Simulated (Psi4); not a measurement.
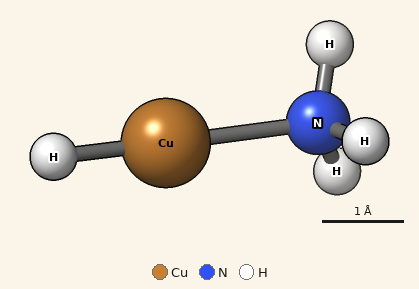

*The input geometry (ball-and-stick view, seen at a tilt). Sticks mark near contacts.*

CuNH₄: single-point calculation

- system: CuNH₄ (Cu(NH3)H)
- method: RPBE/pcseg-1, RKS (Psi4 1.11)

The geometry comes from this level: GFN2-xTB.

Input (calc.dat):
```
memory 1600 MB

molecule {
  0 1
  Cu    -0.012740     0.006930    -1.240190
  N      0.000760    -0.001200     0.729060
  H     -0.413680     0.860500     1.078460
  H      0.964450    -0.071390     1.049950
  H     -0.532190    -0.799250     1.068800
  H     -0.006600     0.004410    -2.686070
  no_reorient
  no_com
}

set basis pcseg-1
set reference rks
set scf_type cd
set soscf true

E, wfn = energy("rpbe", return_wfn=True)
print_variables()
```

Command:
```bash
psi4 -i calc.dat -o calc.out -n 1
```

Log:
```
Psi4 1.11 release

   => Loading Basis Set <=

    Name: PCSEG-1
    Role: ORBITAL
    Keyword: BASIS

         ---------------------------------------------------------
                                   SCF
                              RKS Reference
                        1 Threads,   1525 MiB Core
         ---------------------------------------------------------

  ==> Geometry <==

    Molecular point group: c1
    Full point group: C1

    Geometry (in Angstrom), charge = 0, multiplicity = 1:

       Center              X                  Y                   Z               Mass
    ------------   -----------------  -----------------  -----------------  -----------------
         CU          -0.012740000000     0.006930000000    -1.240190000000    62.929597720000
         N            0.000760000000    -0.001200000000     0.729060000000    14.003074004430
         H           -0.413680000000     0.860500000000     1.078460000000     1.007825032230
         H            0.964450000000    -0.071390000000     1.049950000000     1.007825032230
         H           -0.532190000000    -0.799250000000     1.068800000000     1.007825032230
         H           -0.006600000000     0.004410000000    -2.686070000000     1.007825032230

  Running in c1 symmetry.

  Rotational constants: A =      6.03799  B =      0.14489  C =      0.14489 [cm^-1]
  Rotational constants: A = 181014.23693  B =   4343.74023  C =   4343.70016 [MHz]
  Nuclear repulsion =   96.955279828491456

  Charge       = 0
  Multiplicity = 1
  Electrons    = 40
  Nalpha       = 20
  Nbeta        = 20

  ==> Algorithm <==

  SCF Algorithm Type is CD.
  DIIS enabled.
  MOM disabled.
  Fractional occupation disabled.
  Guess Type is SAD.
  Energy threshold   = 1.00e-06
  Density threshold  = 1.00e-06
  Integral threshold = 1.00e-12

  ==> Primary Basis <==

  Basis Set: PCSEG-1
    Blend: PCSEG-1
    Number of shells: 29
    Number of basis functions: 65
    Number of Cartesian functions: 71
    Spherical Harmonics?: true
    Max angular momentum: 3

  ==> DFT Potential <==

   => LibXC <=

    Version 7.1.2

   => Composite Functional: RPBE <=

    RPBE GGA Exchange-Correlation Functional

    Deriv               =              1
    GGA                 =           TRUE
    Meta                =          FALSE

    Exchange Hybrid     =          FALSE
    MP2 Hybrid          =          FALSE

   => Exchange Functionals <=

    1.0000    XC_GGA_X_RPBE

   => Correlation Functionals <=

    1.0000     XC_GGA_C_PBE

   => LibXC Density Thresholds  <==

    XC_GGA_C_PBE:  1.00E-12
    XC_GGA_X_RPBE:  1.00E-15

   => Molecular Quadrature <=

    Radial Scheme          =       TREUTLER
    Pruning Scheme         =           NONE
    Nuclear Scheme         =       TREUTLER

    Blocking Scheme        =         OCTREE
    BS radius alpha        =              1
    Pruning alpha          =              1
    Radial Points          =             75
    Spherical Points       =            302
    Total Points           =         130688
    Total Blocks           =           1029
    Max Points             =            256
    Max Functions          =             65
    Weights Tolerance      =       1.00E-15

  ==> Integral Setup <==

  ==> CDJK: Cholesky-decomposed J/K Matrices <==

    J tasked:                     Yes
    K tasked:                      No
    wK tasked:                     No
    Integrals threads:              1
    Memory [MiB]:                 947
    Algorithm:                   Core
    Integral Cache:              NONE
    Schwarz Cutoff:             1E-12
    Cholesky tolerance:      1.00E-04
    No. Cholesky vectors:         356

  Cached 100.0% of DFT collocation blocks in 0.193 [GiB].

  Minimum eigenvalue in the overlap matrix is 2.7472578173E-02.
  Reciprocal condition number of the overlap matrix is 5.5825045623E-03.
    Using symmetric orthogonalization.

  ==> Pre-Iterations <==

  SCF Guess: Superposition of Atomic Densities via on-the-fly atomic UHF (no occupation information).

   -------------------------
    Irrep   Nso     Nmo
   -------------------------
     A         65      65
   -------------------------
    Total      65      65
   -------------------------

  ==> Iterations <==

                        Total Energy        Delta E     RMS |[F,P]|

   @RKS iter SAD: -1694.99591133439276   -1.69500e+03   0.00000e+00
   @RKS iter   1: -1695.05580369293875   -5.98924e-02   3.10882e-02 ADIIS/DIIS
   @RKS iter   2: -1658.68977133334192    3.63660e+01   9.90405e-02 ADIIS/DIIS
   @RKS iter   3: -1695.27896625281755   -3.65892e+01   4.37148e-02 ADIIS/DIIS
   @RKS iter   4: -1697.40483628874949   -2.12587e+00   5.62592e-03 ADIIS/DIIS
   @RKS iter   5: -1697.40160032006315    3.23597e-03   5.33107e-03 SOKS, nmicro=5
   @RKS iter   6: -1697.45809321205411   -5.64929e-02   3.77666e-04 SOKS, nmicro=5
   @RKS iter   7: -1697.45902488168326   -9.31670e-04   2.82341e-05 SOKS, nmicro=5
   @RKS iter   8: -1697.45902949196648   -4.61028e-06   8.70268e-07 SOKS, nmicro=5
   @RKS iter   9: -1697.45902949510901   -3.14253e-09   3.98376e-08 SOKS, nmicro=conv
  Energy and wave function converged.

  ==> Post-Iterations <==

   Electrons on quadrature grid:
      Ntotal   =   39.9999993683 ; deviation = -6.317e-07

    Orbital Energies [Eh]
    ---------------------

    Doubly Occupied:

       1A   -321.373835     2A    -38.165793     3A    -33.471091
       4A    -33.464144     5A    -33.464140     6A    -14.063602
       7A     -4.044417     8A     -2.602805     9A     -2.588523
      10A     -2.588517    11A     -0.853896    12A     -0.490751
      13A     -0.490640    14A     -0.355460    15A     -0.220048
      16A     -0.168542    17A     -0.168505    18A     -0.159293
      19A     -0.159271    20A     -0.155164

    Virtual:

      21A     -0.030182    22A      0.047558    23A      0.047697
      24A      0.074417    25A      0.121291    26A      0.121762
      27A      0.173799    28A      0.338178    29A      0.424316
      30A      0.424621    31A      0.497984    32A      0.598444
      33A      0.648583    34A      0.648851    35A      0.670495
      36A      0.764799    37A      0.764913    38A      0.823656
      39A      0.826427    40A      1.184028    41A      1.370044
      42A      1.371812    43A      1.396772    44A      1.757409
      45A      1.950389    46A      1.950907    47A      2.027069
      48A      2.060764    49A      2.061535    50A      2.182265
      51A      2.183844    52A      2.430588    53A      2.521581
      54A      2.712068    55A      2.712355    56A      2.989505
      57A      3.180285    58A      3.180673    59A      5.173169
      60A      5.173183    61A      5.178896    62A      5.178898
      63A      5.183784    64A      5.183799    65A      5.313393

    Final Occupation by Irrep:
              A
    DOCC [    20 ]
    NA   [    20 ]
    NB   [    20 ]

  @RKS Final Energy: -1697.45902949510901

   => Energetics <=

    Nuclear Repulsion Energy =             96.9552798284914559
    One-Electron Energy =               -2557.4404551309862654
    Two-Electron Energy =                 838.5439830166892534
    DFT Exchange-Correlation Energy =     -75.5178372093033090
    Empirical Dispersion Energy =           0.0000000000000000
    VV10 Nonlocal Energy =                  0.0000000000000000
    Total Energy =                      -1697.4590294951090073

Computation Completed

Properties will be evaluated at   0.000000,   0.000000,   0.000000 [a0]

Properties computed using the SCF density matrix

 Multipole Moments:

 ------------------------------------------------------------------------------------
     Multipole            Electronic (a.u.)      Nuclear  (a.u.)        Total (a.u.)
 ------------------------------------------------------------------------------------

 L = 1.  Multiply by 2.5417464519 to convert [e a0] to [Debye]
 Dipole X            :          0.6767311           -0.6654860            0.0112451
 Dipole Y            :         -0.3593747            0.3530764           -0.0062982
 Dipole Z            :         59.7629153          -57.3549831            2.4079321
 Magnitude           :                                                    2.4079666

 ------------------------------------------------------------------------------------

	total time  =          7 seconds =       0.12 minutes

  Variable Map:
  ----------------------------------------------------------------------------
  "CURRENT ENERGY"              =>   -1697.459029495109
  "CURRENT REFERENCE ENERGY"    =>   -1697.459029495109
  "DD SOLVATION ENERGY"         =>       0.000000000000
  "DFT FUNCTIONAL TOTAL ENERGY" =>   -1697.459029495109
  "DFT TOTAL ENERGY"            =>   -1697.459029495109
  "DFT VV10 ENERGY"             =>       0.000000000000
  "DFT XC ENERGY"               =>     -75.517837209303
  "GRID ELECTRONS ALPHA"        =>      19.999999684168
  "GRID ELECTRONS BETA"         =>      19.999999684168
  "GRID ELECTRONS TOTAL"        =>      39.999999368335
  "NUCLEAR REPULSION ENERGY"    =>      96.955279828491
  "ONE-ELECTRON ENERGY"         =>   -2557.440455130986
  "PCM POLARIZATION ENERGY"     =>       0.000000000000
  "PE ENERGY"                   =>       0.000000000000
  "SCF ITERATION ENERGY"        =>   -1697.459029495109
  "SCF ITERATIONS"              =>       9.000000000000
  "SCF TOTAL ENERGY"            =>   -1697.459029495109
  "TWO-ELECTRON ENERGY"         =>     838.543983016689
  "XC GRID RADIAL POINTS"       =>      75.000000000000
  "XC GRID SPHERICAL POINTS"    =>     302.000000000000
  "XC GRID TOTAL POINTS"        =>  130688.000000000000

  Array Variable Map:
  ----------------------------------------------------------------------------
  "CURRENT DIPOLE"              =>       0.011245108860 ... 2.407932129283 1 by 3
  "SCF DIPOLE"                  =>       0.011245108860 ... 2.407932129283 1 by 3
  "SCF TOTAL ENERGIES"          =>   -1694.995911334393 ... -1697.459029495109 1 by 10

    Psi4 run time: 0:00:06.80
```

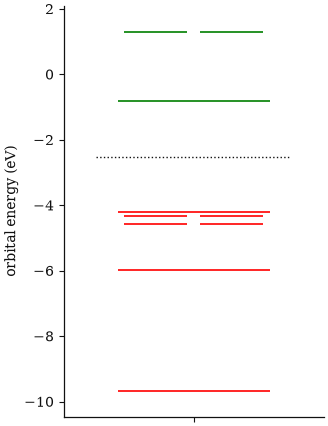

*Orbital energies near the frontier; the dotted line parts filled from empty levels, and levels within 0.02 eV of each other stand side by side.*

Highest filled −4.22 eV, lowest empty −0.82 eV, 3.40 eV apart.

Results in brief:

```json
{"quantity": "outcome", "value": "converged"}
{"quantity": "total energy", "value": "−1697.459029 hartree"}
{"quantity": "basis functions", "value": "65"}
{"quantity": "HOMO", "value": "−4.22 eV"}
{"quantity": "LUMO", "value": "−0.82 eV"}
{"quantity": "dipole moment", "value": "6.12 D"}
{"quantity": "hardware", "value": "1 thread of AMD EPYC (Zen 5), 16 GiB of memory available, shared host"}
{"quantity": "wall time", "value": "7.5 s"}
{"quantity": "peak memory", "value": "0.43 GiB"}
```

Settings chosen away from the usual ones: soscf set to true.
